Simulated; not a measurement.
# Ti4H: from a guess to a relaxed structure, part 2 of 4

Aim: relax a trial structure of Ti4H and see where it ends.

DFT PBE, scalar-relativistic, plane waves, PAW.

## (3) A loose first relaxation

Input file input.yaml:

```yaml
crystal:
  lattice:
    - [4.83373926, 0.0, 0.0]
    - [0.0, 4.83373926, 0.0]
    - [0.0, 0.0, 3.05318215]
  atoms:
    - { symbol: Ti, position: [0.72176254, 0.0, 0.78380547] }
    - { symbol: Ti, position: [0.27823746, 0.0, 0.78380547] }
    - { symbol: Ti, position: [0.0, 0.72176254, 0.78380547] }
    - { symbol: Ti, position: [0.0, 0.27823746, 0.78380547] }
    - { symbol: H, position: [0.5, 0.5, 0.01376048] }
basis:
  ecutwfc: 420
kpoints:
  mp_grid: { grid: [4, 4, 6] }
hamiltonian:
  xc: pbe
scf:
  occupations: { method: gaussian, width: 0.1 }
  lower_state_search: "off"
output:
  forces: true
  stress: true
  eigenvalues: true
relax:
  adjacent_minimum: "off"
  f_tol: 0.04
  max_steps: 70
  cell: { stress_tol: 0.4 }
```

Started as:

```sh
> dft run input.yaml --threads 1 --pin off --max-ram 2560MiB --backend cpu --events-out ev --progress --plain --runs-dir out
```

Standard output:

```text
Warning: RAYON_NUM_THREADS=1 ignored (pool sized by the plan → 1); use --threads N
Engine: dft, x86_64-unknown-linux-gnu
Pseudopotentials: kind: paw
Pseudopotential: Ti, paw, valence charge 12, recommended cutoff 420 eV (normal), Ti.paw
Pseudopotential: H, paw, valence charge 1, recommended cutoff 420 eV (normal), H.paw
Functional definition: PBE
  parameter kappa = 0.804
  parameter beta = 0.06672455060314922
  exchange = pbe_x(kappa = kappa, mu = beta*pi^2/3)
  correlation = pbe_c(beta = beta)
Crystal: 5 atoms, lattice volume = 71.338 Å³
Basis set: ecut = 420 eV, 1407 PW (Γ), exchange–correlation on 72×72×48 points (8 copies of the dense FFT grid, shifted against one another)
Bands: 30, of which v1, the nominal top of the filled ones, is band 25 counted from 1 (24 counted from 0)
Symmetry: 8 space group operations
Space group: P4mm (ITA 99), of the structure as read, at distance tolerance 4.1e-5 Å
k-points: 24 of 96 (time reversal used)
Non-local potential: Ti, projectors of the file, l = 0: 3, l = 1: 2, l = 2: 3, l = 3: 1
Non-local potential: H, projectors of the file, l = 0: 2, l = 1: 1
PAW form: soft (Blöchl's): semilocal exchange-correlation on the pseudo side does not see the compensation charge
PAW one-centre angular grid: Ti, 590 points (default); XC on 64 Gauss nodes
PAW one-centre angular grid: H, 110 points (default); XC on 64 Gauss nodes
Initial density: superposition of atomic densities (neutral atoms: chi_scale 0, normalization atom), corrected by the library's trained network
Initial wavefunctions: pseudopotential atomic-orbital guess
Functional: x = pbe(κ = 0.804, μ = 0.2195149727645171), c = pbe(β = 0.06672455060314922)
SCF iter   1: F=—  HF=-10001.402575 eV  |F-HF|=—  |Δ(HF+E_count)|=         —  Δρ=4.26e-2  dr2=1.24e0  ethr=1.77e-3  ⟨swp⟩=4.8  Hψ=2670  notcnv=0
preconditioner: auto → Kerker (q_TF=auto, 2.563 Å⁻¹)  [metal: Δε(μ)=0.008 eV  Ē_g=3.176 eV  σ=0.100 eV  W_gap=0.05  n_scr=18 (ndim 8)  ℏωp=18.1 eV  f_vac=0.006  D(μ)=7.57/eV (n_scr^D=96)]
SCF iter   2: F=—  HF=-10001.207914 eV  |F-HF|=—  |Δ(HF+E_count)|=   1.95e-1  Δρ=2.21e-2  dr2=3.44e-1  ethr=1.77e-3  ⟨swp⟩=2.0  Hψ=1021  notcnv=0  defer=8
SCF iter   3: F=—  HF=-10001.157441 eV  |F-HF|=—  |Δ(HF+E_count)|=   5.05e-2  Δρ=3.81e-3  dr2=8.60e-3  ethr=7.02e-4  ⟨swp⟩=2.1  Hψ=1028  notcnv=0  defer=8
SCF iter   4: F=—  HF=-10001.158697 eV  |F-HF|=—  |Δ(HF+E_count)|=   1.26e-3  Δρ=1.24e-3  dr2=1.75e-3  ethr=1.76e-5  ⟨swp⟩=2.2  Hψ=1014  notcnv=0  defer=6
SCF iter   5: F=—  HF=-10001.158782 eV  |F-HF|=—  |Δ(HF+E_count)|=   8.55e-5  Δρ=3.79e-4  dr2=1.87e-4  ethr=3.58e-6  ⟨swp⟩=1.9  Hψ=803  notcnv=0  defer=6
SCF iter   6: F=—  HF=-10001.158825 eV  |F-HF|=—  |Δ(HF+E_count)|=   4.30e-5  Δρ=1.37e-4  dr2=1.77e-5  ethr=3.82e-7  ⟨swp⟩=2.0  Hψ=877  notcnv=0  defer=6
SCF iter   7: F=—  HF=-10001.158526 eV  |F-HF|=—  |Δ(HF+E_count)|=   2.99e-4  Δρ=4.28e-5  dr2=1.50e-6  ethr=3.61e-8  ⟨swp⟩=2.2  Hψ=1050  notcnv=0  defer=6
SCF iter   8: F=—  HF=-10001.158526 eV  |F-HF|=—  |Δ(HF+E_count)|=   2.31e-7  Δρ=1.04e-5  dr2=1.15e-7  ethr=3.07e-9  ⟨swp⟩=2.5  Hψ=1110  notcnv=0  defer=6
SCF iter   9: F=-10001.158526 eV  HF=-10001.158526 eV  |F-HF|=5.58e-9  |Δ(HF+E_count)|=   1.14e-8  Δρ=4.32e-6  dr2=1.48e-8  ethr=2.04e-10  ⟨swp⟩=5.7  Hψ=2382  notcnv=0
SCF 1 converged in 9 iterations: F = -10001.158526 eV  dr2 = 1.48e-8
relax step   1: F+E_penalty+E_count = -10001.15852628 eV  Δ(F+E_penalty+E_count) = +0.000e0 eV  max|allowed force component| = 5.500e0 eV/Å  Δτ_max = 0.0000 Å  P = +30.550 GPa  Ω = 71.338 Å³  (9 SCF iters, dr2 threshold 1.00e-7 eV, accepted)
Crystal: 5 atoms, lattice volume = 75.070 Å³
Basis set: ecut = 420 eV, 1445 PW (Γ), exchange–correlation on 72×72×48 points (8 copies of the dense FFT grid, shifted against one another)
Initial density: handed on by an earlier stage of this run
Initial wavefunctions: those handed on with the density
SCF iter   1: F=—  HF=-10004.343018 eV  |F-HF|=—  |Δ(HF+E_count)|=         —  Δρ=3.92e-2  dr2=2.69e0  ethr=3.10e-3  ⟨swp⟩=8.4  Hψ=3282  notcnv=0
preconditioner: auto → Kerker (q_TF=auto, 2.541 Å⁻¹)  [metal: Δε(μ)=0.003 eV  Ē_g=2.849 eV  σ=0.100 eV  W_gap=0.02  n_scr=22 (ndim 8)  ℏωp=17.7 eV  f_vac=0.002  D(μ)=6.84/eV (n_scr^D=78)]
SCF iter   2: F=—  HF=-10003.931982 eV  |F-HF|=—  |Δ(HF+E_count)|=   4.11e-1  Δρ=1.96e-2  dr2=8.28e-1  ethr=3.10e-3  ⟨swp⟩=2.5  Hψ=1100  notcnv=0  defer=9
SCF iter   3: F=—  HF=-10003.760976 eV  |F-HF|=—  |Δ(HF+E_count)|=   1.71e-1  Δρ=4.00e-3  dr2=1.90e-2  ethr=1.69e-3  ⟨swp⟩=2.1  Hψ=1020  notcnv=0  defer=9
SCF iter   4: F=—  HF=-10003.760745 eV  |F-HF|=—  |Δ(HF+E_count)|=   2.31e-4  Δρ=1.53e-3  dr2=4.02e-3  ethr=3.88e-5  ⟨swp⟩=2.5  Hψ=1067  notcnv=0  defer=3
SCF iter   5: F=—  HF=-10003.760555 eV  |F-HF|=—  |Δ(HF+E_count)|=   1.89e-4  Δρ=5.92e-4  dr2=4.95e-4  ethr=8.20e-6  ⟨swp⟩=2.1  Hψ=864  notcnv=0  defer=3
SCF iter   6: F=—  HF=-10003.760360 eV  |F-HF|=—  |Δ(HF+E_count)|=   1.95e-4  Δρ=1.99e-4  dr2=3.75e-5  ethr=1.01e-6  ⟨swp⟩=2.2  Hψ=975  notcnv=0  defer=3
SCF iter   7: F=—  HF=-10003.760369 eV  |F-HF|=—  |Δ(HF+E_count)|=   9.42e-6  Δρ=6.51e-5  dr2=3.79e-6  ethr=7.66e-8  ⟨swp⟩=2.0  Hψ=1129  notcnv=0  defer=3
SCF iter   8: F=-10003.760371 eV  HF=-10003.760371 eV  |F-HF|=4.97e-9  |Δ(HF+E_count)|=   1.75e-6  Δρ=1.94e-5  dr2=3.66e-7  ethr=1.02e-9  ⟨swp⟩=7.6  Hψ=3523  notcnv=0
SCF 2 converged in 8 iterations: F = -10003.760371 eV  dr2 = 3.66e-7
relax step   2: F+E_penalty+E_count = -10003.76037107 eV  Δ(F+E_penalty+E_count) = -2.602e0 eV  max|allowed force component| = 3.576e0 eV/Å  Δτ_max = 0.1589 Å  P = +19.329 GPa  Ω = 75.070 Å³  energy of the carried Pulay correction = -2.577e-3 eV  (8 SCF iters, dr2 threshold 5.00e-7 eV, accepted)
Crystal: 5 atoms, lattice volume = 79.810 Å³
Basis set: ecut = 420 eV, 1545 PW (Γ), exchange–correlation on 72×72×48 points (8 copies of the dense FFT grid, shifted against one another)
SCF iter   1: F=—  HF=-10006.026715 eV  |F-HF|=—  |Δ(HF+E_count)|=         —  Δρ=2.73e-2  dr2=1.55e0  ethr=3.10e-3  ⟨swp⟩=9.2  Hψ=3662  notcnv=0
preconditioner: auto → Kerker (q_TF=auto, 2.515 Å⁻¹)  [metal: Δε(μ)=0.019 eV  Ē_g=2.519 eV  σ=0.100 eV  W_gap=0.10  n_scr=22 (ndim 8)  ℏωp=17.1 eV  f_vac=0.000  D(μ)=7.34/eV (n_scr^D=86)]
SCF iter   2: F=—  HF=-10005.802595 eV  |F-HF|=—  |Δ(HF+E_count)|=   2.24e-1  Δρ=1.52e-2  dr2=5.82e-1  ethr=3.10e-3  ⟨swp⟩=2.1  Hψ=1017  notcnv=0  defer=8
SCF iter   3: F=—  HF=-10005.681928 eV  |F-HF|=—  |Δ(HF+E_count)|=   1.21e-1  Δρ=2.81e-3  dr2=7.70e-3  ethr=1.19e-3  ⟨swp⟩=2.2  Hψ=1033  notcnv=0  defer=8
SCF iter   4: F=—  HF=-10005.683100 eV  |F-HF|=—  |Δ(HF+E_count)|=   1.17e-3  Δρ=1.18e-3  dr2=2.20e-3  ethr=1.57e-5  ⟨swp⟩=2.9  Hψ=1347  notcnv=0  defer=5
SCF iter   5: F=—  HF=-10005.683001 eV  |F-HF|=—  |Δ(HF+E_count)|=   9.94e-5  Δρ=4.80e-4  dr2=3.22e-4  ethr=4.48e-6  ⟨swp⟩=2.4  Hψ=1029  notcnv=0  defer=5
SCF iter   6: F=—  HF=-10005.682826 eV  |F-HF|=—  |Δ(HF+E_count)|=   1.75e-4  Δρ=1.68e-4  dr2=3.03e-5  ethr=6.58e-7  ⟨swp⟩=2.2  Hψ=1116  notcnv=0  defer=5
SCF iter   7: F=—  HF=-10005.682835 eV  |F-HF|=—  |Δ(HF+E_count)|=   8.37e-6  Δρ=5.00e-5  dr2=2.80e-6  ethr=6.19e-8  ⟨swp⟩=2.5  Hψ=1107  notcnv=0  defer=5
SCF iter   8: F=-10005.682835 eV  HF=-10005.682835 eV  |F-HF|=1.32e-7  |Δ(HF+E_count)|=   8.15e-7  Δρ=1.81e-5  dr2=3.91e-7  ethr=1.02e-9  ⟨swp⟩=7.7  Hψ=3448  notcnv=0
SCF 3 converged in 8 iterations: F = -10005.682835 eV  dr2 = 3.91e-7
relax step   3: F+E_penalty+E_count = -10005.68283533 eV  Δ(F+E_penalty+E_count) = -1.922e0 eV  max|allowed force component| = 1.422e0 eV/Å  Δτ_max = 0.0633 Å  P = +10.703 GPa  Ω = 79.810 Å³  energy of the carried Pulay correction = -5.667e-3 eV  (8 SCF iters, dr2 threshold 5.00e-7 eV, accepted)
[... from here on, the SCF cycles and remarks between the steps are left out ...]
relax step   4: F+E_penalty+E_count = -10006.49756841 eV  Δ(F+E_penalty+E_count) = -8.147e-1 eV  max|allowed force component| = 2.344e-1 eV/Å  Δτ_max = 0.0500 Å  P = +5.981 GPa  Ω = 82.661 Å³  energy of the carried Pulay correction = -7.435e-3 eV  (8 SCF iters, dr2 threshold 5.00e-7 eV, accepted)
relax step   5: F+E_penalty+E_count = -10006.65573794 eV  Δ(F+E_penalty+E_count) = -1.582e-1 eV  max|allowed force component| = 1.894e-1 eV/Å  Δτ_max = 0.1918 Å  P = +0.969 GPa  Ω = 87.513 Å³  energy of the carried Pulay correction = -1.030e-2 eV  (7 SCF iters, dr2 threshold 5.00e-7 eV, accepted)
relax step   6: F+E_penalty+E_count = -10006.67851899 eV  Δ(F+E_penalty+E_count) = -2.278e-2 eV  max|allowed force component| = 2.633e-1 eV/Å  Δτ_max = 0.1676 Å  P = +0.395 GPa  Ω = 87.947 Å³  energy of the carried Pulay correction = -1.055e-2 eV  (6 SCF iters, dr2 threshold 5.00e-7 eV, accepted)
relax step   7: F+E_penalty+E_count = -10006.69789915 eV  Δ(F+E_penalty+E_count) = -1.938e-2 eV  max|allowed force component| = 2.951e-1 eV/Å  Δτ_max = 0.0346 Å  P = +0.104 GPa  Ω = 88.068 Å³  energy of the carried Pulay correction = -1.062e-2 eV  (6 SCF iters, dr2 threshold 5.00e-7 eV, accepted)
relax step   8: F+E_penalty+E_count = -10006.59250731 eV  Δ(F+E_penalty+E_count) = +1.054e-1 eV  max|allowed force component| = 2.679e-1 eV/Å  Δτ_max = 0.0974 Å  P = +1.068 GPa  Ω = 87.708 Å³  energy of the carried Pulay correction = -1.041e-2 eV  (7 SCF iters, dr2 threshold 5.00e-7 eV, rejected (line search))
relax step   9: F+E_penalty+E_count = -10006.71848163 eV  Δ(F+E_penalty+E_count) = -2.058e-2 eV  max|allowed force component| = 6.629e-2 eV/Å  Δτ_max = 0.0198 Å  P = -0.532 GPa  Ω = 88.890 Å³  energy of the carried Pulay correction = -1.108e-2 eV  (9 SCF iters, accepted)
relax step  10: F+E_penalty+E_count = -10006.72124711 eV  Δ(F+E_penalty+E_count) = -2.765e-3 eV  max|allowed force component| = 1.709e-2 eV/Å  Δτ_max = 0.0565 Å  P = +0.378 GPa  Ω = 88.030 Å³  energy of the carried Pulay correction = -1.059e-2 eV  (6 SCF iters, dr2 threshold 5.00e-7 eV, accepted)
relax step  11: F+E_penalty+E_count = -10006.72161137 eV  Δ(F+E_penalty+E_count) = -3.643e-4 eV  max|allowed force component| = 3.776e-3 eV/Å  Δτ_max = 0.0091 Å  P = -0.026 GPa  Ω = 88.424 Å³  energy of the carried Pulay correction = -1.082e-2 eV  (6 SCF iters, dr2 threshold 5.00e-7 eV, accepted)
relax step  12: F+E_penalty+E_count = -10006.91182621 eV  Δ(F+E_penalty+E_count) = -1.902e-1 eV  max|allowed force component| = 2.594e-2 eV/Å  Δτ_max = 0.0000 Å  P = +3.255 GPa  Ω = 88.424 Å³  stress off target by 4.73e0 GPa  SCF on the basis re-selected at this cell (its energy is not comparable with the rows above)  (7 SCF iters)
relax step  13: F+E_penalty+E_count = -10007.03158930 eV  Δ(F+E_penalty+E_count) = -1.198e-1 eV  max|allowed force component| = 1.044e-1 eV/Å  Δτ_max = 0.0152 Å  P = +0.270 GPa  Ω = 95.004 Å³  energy of the carried Pulay correction = -2.216e-3 eV  (7 SCF iters, dr2 threshold 5.00e-7 eV, accepted)
relax step  14: F+E_penalty+E_count = -10007.04216859 eV  Δ(F+E_penalty+E_count) = -1.058e-2 eV  max|allowed force component| = 1.092e-2 eV/Å  Δτ_max = 0.0137 Å  P = -0.133 GPa  Ω = 96.800 Å³  energy of the carried Pulay correction = -3.124e-3 eV  (7 SCF iters, dr2 threshold 5.00e-7 eV, accepted)
relax step  15: F+E_penalty+E_count = -10007.04488226 eV  Δ(F+E_penalty+E_count) = -2.714e-3 eV  max|allowed force component| = 1.900e-2 eV/Å  Δτ_max = 0.0122 Å  P = +0.014 GPa  Ω = 97.353 Å³  energy of the carried Pulay correction = -3.395e-3 eV  (6 SCF iters, dr2 threshold 5.00e-7 eV, accepted)
Basis set: ecut = 420 eV, 1909 PW (Γ), exchange–correlation on 90×90×36 points (8 copies of the dense FFT grid, shifted against one another)
iter 1 solved again at ethr=4.51e-7 eV; its pass at ethr=3.10e-3 eV (dr2=2.21e-4 eV) is discarded
SCF iter   1: F=—  HF=-10007.047349 eV  |F-HF|=—  |Δ(HF+E_count)|=         —  Δρ=4.11e-4  dr2=7.92e-6  ethr=4.51e-7  ⟨swp⟩=3.5  Hψ=4816  notcnv=0
preconditioner: auto → Kerker (q_TF=auto, 2.433 Å⁻¹)  [metal: Δε(μ)=0.037 eV  Ē_g=1.995 eV  σ=0.100 eV  W_gap=0.21  n_scr=20 (ndim 8)  ℏωp=15.5 eV  f_vac=0.000  D(μ)=11.70/eV (n_scr^D=158)]
SCF iter   2: F=—  HF=-10007.048009 eV  |F-HF|=—  |Δ(HF+E_count)|=   6.60e-4  Δρ=2.10e-4  dr2=2.88e-6  ethr=1.62e-8  ⟨swp⟩=2.0  Hψ=906  notcnv=0
SCF iter   3: F=—  HF=-10007.048268 eV  |F-HF|=—  |Δ(HF+E_count)|=   2.58e-4  Δρ=1.30e-5  dr2=4.06e-8  ethr=5.88e-9  ⟨swp⟩=2.0  Hψ=879  notcnv=0
SCF iter   4: F=—  HF=-10007.048268 eV  |F-HF|=—  |Δ(HF+E_count)|=   7.27e-7  Δρ=3.25e-6  dr2=1.10e-8  ethr=8.28e-11  ⟨swp⟩=2.2  Hψ=1208  notcnv=0
iter 5 did not close the SCF: its close was put off for the readings that it lacked (scf_convergence_deferred on its scf_iter line)
SCF iter   5: F=-10007.048268 eV  HF=-10007.048268 eV  |F-HF|=5.55e-10  |Δ(HF+E_count)|=   9.61e-9  Δρ=1.02e-6  dr2=1.84e-9  ethr=2.24e-11  ⟨swp⟩=2.0  Hψ=843  notcnv=0
SCF iter   6: F=-10007.048268 eV  HF=-10007.048268 eV  |F-HF|=9.28e-11  |Δ(HF+E_count)|=  9.91e-10  Δρ=3.53e-7  dr2=2.75e-10  ethr=3.75e-12  ⟨swp⟩=3.1  Hψ=2389  notcnv=0
SCF 16 converged in 6 iterations: F = -10007.048268 eV  dr2 = 2.75e-10
relax step  16: F+E_penalty+E_count = -10007.04826826 eV  Δ(F+E_penalty+E_count) = -3.386e-3 eV  max|allowed force component| = 1.881e-2 eV/Å  Δτ_max = 0.0000 Å  P = +0.038 GPa  Ω = 97.353 Å³  stress off target by 7.77e-2 GPa  SCF on the basis re-selected at this cell (its energy is not comparable with the rows above)  (6 SCF iters)
basis re-selected at this cell: Δ(F+E_penalty+E_count) = -3.386e-3 eV, ΔP = +0.024 GPa vs the last step (what re-selecting the basis moved, of the pressure what is left beyond the Pulay correction that the steps carried, after the strain that the cell walked since its last selection, with what the two solves' SCF thresholds leave and, on support functions, any second-order correction that the steps lacked; it is no measure of the basis error at this ecutwfc). The dense FFT grid was sized anew with the basis: this SCF ran on 45×45×18 points, the steps before it on 40×40×18, so part of this shift can come from that change (see relax.cell in the input reference). This SCF's stress stands 7.77e-2 GPa from its target on what of the cell is left free (relax.cell.stress_tol is 4.00e-1 GPa) and its largest allowed force component is 1.88e-2 eV/Å (relax.f_tol is 4.00e-2 eV/Å): within both
SCF converged after 6 iterations
Free energy (F): -10007.048268 eV
Harris-Foulkes:  -10007.048268 eV  (|F-HF|=9.28e-11)
Internal energy: -10006.989778 eV  (E = F + TS)
E sigma→0 (E₀):  -10007.019023 eV
Entropy (-TS):   -0.058490 eV (-11.698 meV/atom)
Fermi energy:    8.277137 eV
--- Per-component energies (eV) ---
  E_band       = -850.794078
  E_kinetic    = 1105.481980
  E_local      = -5276.691535  (includes V_loc(G=0)·N_el)
  E_nonlocal   = 43.730469
  E_hartree    = 2231.676338
  E_xc         = -394.170870
  E_vxc        = -493.205756  (∫ρ·V_xc dr)
  E_paw        = -4196.495334  (= ΣΔE_a)
  E_vpaw       = -693.462616  (= ΣTr[D̂ρ^β])
  E_aug_tail   = -0.000360  (compensation charges beyond the density's cutoff)
  E_ewald      = -3520.520466
  E_smearing   = -0.058490  (= −TS)
  E_closure    = 0.000000  (closes the sum)
  Σ components = -10007.048268   (vs F -10007.048268, Δ=0.00e0)
--- Forces (eV/Å), atoms counted from 1 ---
  atom   1  Ti    -0.01880545    -0.00000000     0.00098691
  atom   2  Ti     0.01880545     0.00000000     0.00098691
  atom   3  Ti     0.00000000    -0.01880545     0.00098691
  atom   4  Ti    -0.00000000     0.01880545     0.00098691
  atom   5  H     -0.00000000    -0.00000000    -0.00394770
  max |Σ_I F_I| component: 6.71e-8 eV/Å
--- Stress (GPa, compression-positive) ---
        0.077732       0.000000      -0.000000
        0.000000       0.077732      -0.000000
       -0.000000      -0.000000      -0.042206
  P = ⅓ Tr σ = 0.0378 GPa (0.378 kbar)
--- Band table (eV; the first three rows and the last of 24) ---
  k-point 0: bands = ["-48.2842", "-48.1107", "-48.1037", "-48.1037", "-25.0601", "-24.7934", "-24.6683", "-24.6683", "-24.4530", "-24.1697", "-24.0399", "-24.0399", "-23.9280", "-23.8269", "-23.8226", "-23.8226", "3.2565", "5.4379", "6.6773", "6.8284", "6.9275", "6.9275", "7.7480", "7.7480", "8.2512", "8.3710", "8.3710", "8.4194", "8.4233", "10.1212"]
  k-point 1: bands = ["-48.2445", "-48.0728", "-48.0660", "-48.0660", "-25.0202", "-24.7592", "-24.6358", "-24.6358", "-24.4230", "-24.2001", "-24.1450", "-24.0801", "-24.0757", "-24.0757", "-24.0151", "-24.0151", "3.9559", "5.8048", "7.2464", "7.4322", "7.4914", "7.4914", "7.9844", "7.9844", "8.0677", "8.2040", "8.8624", "8.8624", "8.8688", "8.8796"]
  k-point 2: bands = ["-48.1640", "-47.9962", "-47.9896", "-47.9896", "-24.9394", "-24.7228", "-24.6902", "-24.5792", "-24.5792", "-24.5729", "-24.5547", "-24.5547", "-24.3578", "-24.0951", "-23.9652", "-23.9652", "5.5901", "6.1034", "7.0988", "7.4401", "7.4401", "7.5397", "7.5408", "8.4626", "8.4626", "8.9042", "9.1785", "9.4747", "9.7119", "9.9499"]
  k-point 23: bands = ["-48.0393", "-48.0393", "-48.0361", "-47.8676", "-24.8889", "-24.8889", "-24.8873", "-24.7365", "-24.7365", "-24.7189", "-24.7178", "-24.3620", "-24.2245", "-24.2245", "-24.1371", "-23.7670", "6.4289", "6.5691", "6.7534", "6.7534", "7.6957", "8.0400", "8.0400", "8.6694", "8.6694", "8.7745", "8.9104", "9.1573", "9.3368", "9.4956"]
--- Relaxed structure (14 steps of the walk, 13 accepted, 2 SCFs on fresh bases) ---
  F+E_penalty+E_count = -10007.04826826 eV   max|allowed force component| = 1.881e-2 eV/Å   (the final SCF, on the basis selected at the relaxed cell)
  cell:  # Å, volume = 97.3529 Å³
    - [6.149038113506914, -1.346796268694993e-33, 4.433204384454352e-33]
    - [-1.346796268694993e-33, 6.149038113506914, 0.0]
    - [2.8001883771276826e-33, 0.0, 2.5747464136609297]
  atoms:
    - { symbol: Ti, position: [0.7064213162593281, -1.9738299077953256e-19, 0.8286480408521794] }
    - { symbol: Ti, position: [0.2935786837406718, -1.9738299077953258e-19, 0.8286480408521794] }
    - { symbol: Ti, position: [2.332708072849018e-19, 0.7064213162593281, 0.8286480408521794] }
    - { symbol: Ti, position: [2.332708072849025e-19, 0.2935786837406718, 0.8286480408521794] }
    - { symbol: H, position: [0.5, 0.5, -0.16560980340871584] }
```

It took 98 s on 1 thread of Intel Xeon at 2.70GHz, shared host; peak memory 0.38 GiB.

The steps of the relaxation:

```
step  E - E(step 1) (eV/cell)  largest force component (eV/Å)  pressure (GPa)  volume (Å³)
   1                   0.0000                          5.5003           30.55        71.34
   2                  -2.6018                          3.5756           19.33        75.07
   3                  -4.5243                          1.4216           10.70        79.81
   4                  -5.3390                          0.2344            5.98        82.66
   5                  -5.4972                          0.1894            0.97        87.51
   6                  -5.5200                          0.2633            0.40        87.95
   7                  -5.5394                          0.2951            0.10        88.07
   8                  -5.4340                          0.2679            1.07        87.71
   9                  -5.5600                          0.0663           -0.53        88.89
  10                  -5.5627                          0.0171            0.38        88.03
  11                  -5.5631                          0.0038           -0.03        88.42
  12                  -5.7533                          0.0259            3.26        88.42
  13                  -5.8731                          0.1044            0.27        95.00
  14                  -5.8836                          0.0109           -0.13        96.80
  15                  -5.8864                          0.0190            0.01        97.35
  16                  -5.8897                          0.0188            0.04        97.35
```

Step 1 is the start. Steps 12, 16 each repeat the geometry before them on a plane-wave basis chosen anew, so the energy can jump there without any move. Step 8 was tried and not accepted.

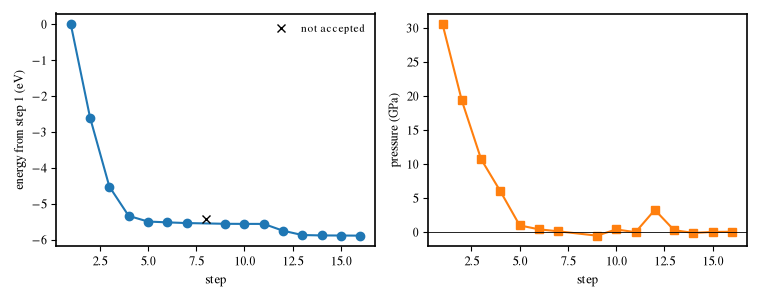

Energy and pressure along the relaxation.

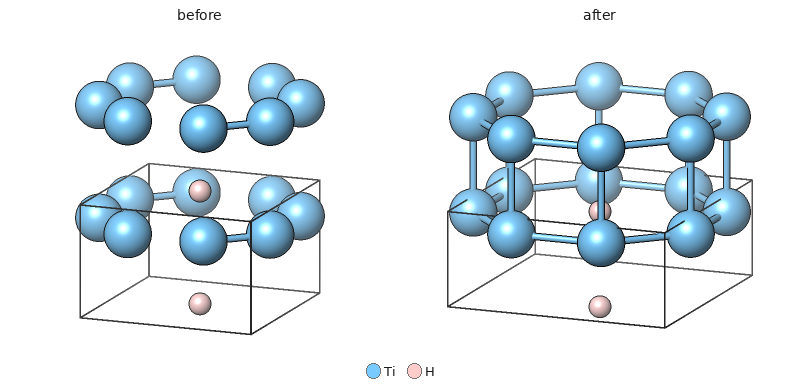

Before and after, at one scale.

|  | before | after | change |
| --- | --- | --- | --- |
| a (Å) | 4.834 | 6.149 | +27.2 % |
| b (Å) | 4.834 | 6.149 | +27.2 % |
| c (Å) | 3.053 | 2.575 | -15.7 % |
| volume (Å³/atom) | 14.27 | 19.47 | +36.5 % |
| shortest distance (Å) | 1.902 | 2.539 | +33.5 % |
| space group (0.01 Å) | P4mm | P4mm | same |

The run keeps the 8 symmetry operations of the start, so it could not have lowered the symmetry.

(Continued in part 3 of 4.)
